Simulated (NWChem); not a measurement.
Run report: C4H6F2, energy and gradient calculation

The run: energy and gradient calculation of C4H6F2. Method and program: B3LYP/6-31G*, RKS (NWChem 7.3.0).

The geometry comes from this level: PBE0-D4/def2-TZVP.

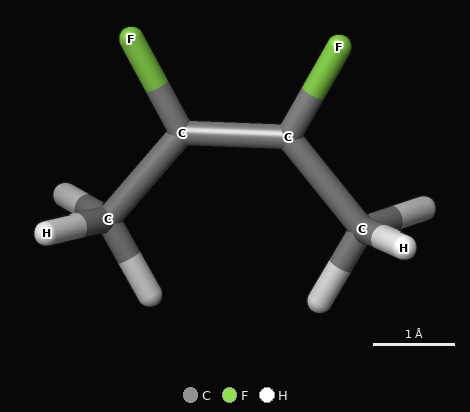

**Figure 1.** The input geometry (stick view, seen at a tilt).

Input
```python
from ase.io import read
from ase.calculators.nwchem import NWChem

system = read('mol.xyz')

calc = NWChem(
    label='mol',
    theory='dft',
    memory='2200 mb',
    basis='6-31G*',
    dft={'xc': 'b3lyp', 'mult': '1', 'grid': 'fine', 'convergence': 'energy 1e-08', 'iterations': '100', 'mulliken': None, 'print': 'low'},
)
system.calc = calc

forces = system.get_forces()
e = system.get_potential_energy()
print(f"E = {e:.6f} eV")
print("forces (eV/A):")
for s, f in zip(system.symbols, forces):
    print(f"{s:2s} {f[0]:10.5f} {f[1]:10.5f} {f[2]:10.5f}")
```

File mol.xyz
```
12

C     -0.684600     1.514700    -0.021800
C     -0.423400     0.327700     0.820200
F     -0.886600     0.466500     2.075800
C      0.186800    -0.807100     0.497700
C      0.779700    -1.208500    -0.795900
F      0.307700    -1.755800     1.444100
H     -0.307800     1.383900    -1.034000
H     -0.209500     2.398500     0.413800
H     -1.759500     1.710000    -0.074500
H      0.295400    -2.116000    -1.167800
H      1.843500    -1.429900    -0.670300
H      0.676100    -0.429100    -1.547900
```

File mol.nwi
```
title "mol"

permanent_dir mol

scratch_dir mol

start mol

geometry units angstrom nocenter noautosym noautoz
  C  -6.8459999999999999e-01 1.5146999999999999e+00 -2.1800000000000000e-02
  C  -4.2340000000000000e-01 3.2769999999999999e-01 8.2020000000000004e-01
  F  -8.8660000000000005e-01 4.6650000000000003e-01 2.0758000000000001e+00
  C  1.8679999999999999e-01 -8.0710000000000004e-01 4.9769999999999998e-01
  C  7.7969999999999995e-01 -1.2084999999999999e+00 -7.9590000000000005e-01
  F  3.0769999999999997e-01 -1.7558000000000000e+00 1.4440999999999999e+00
  H  -3.0780000000000002e-01 1.3838999999999999e+00 -1.0340000000000000e+00
  H  -2.0949999999999999e-01 2.3984999999999999e+00 4.1380000000000000e-01
  H  -1.7595000000000001e+00 1.7100000000000000e+00 -7.4499999999999997e-02
  H  2.9540000000000000e-01 -2.1160000000000001e+00 -1.1677999999999999e+00
  H  1.8434999999999999e+00 -1.4298999999999999e+00 -6.7030000000000001e-01
  H  6.7610000000000003e-01 -4.2909999999999998e-01 -1.5479000000000001e+00
end

memory 2200 mb

basis noprint
   * library 6-31G*
end

dft
  xc b3lyp
  mult 1
  grid fine
  convergence energy 1e-08
  iterations 100
  mulliken
  print low
end

task dft gradient
```

Machine: 1 thread of Intel Xeon (Granite Rapids), 16 GiB of memory available, shared host.

Command:
```bash
export ASE_NWCHEM_COMMAND="nwchem PREFIX.nwi > PREFIX.nwo"
python run.py
```

Output
```
E = -9678.786878 eV
forces (eV/A):
C    -0.02761    0.16064   -0.13226
C     0.02695    0.04499   -0.14496
F    -0.19129    0.04787    0.53325
C     0.01599    0.06145   -0.14167
C     0.08166   -0.04078   -0.19083
F     0.04566   -0.39369    0.40716
H     0.02329    0.03903   -0.12624
H     0.02720    0.12316    0.02576
H    -0.11436    0.06171   -0.01877
H    -0.02211   -0.10999   -0.06726
H     0.11899   -0.04623   -0.02242
H     0.01558    0.05178   -0.12177
```

Key numbers

- outcome: converged
- total energy: −355.688860 hartree
- largest force: 0.569 eV/Å
- wall time: 22 s
- peak memory: 0.13 GiB
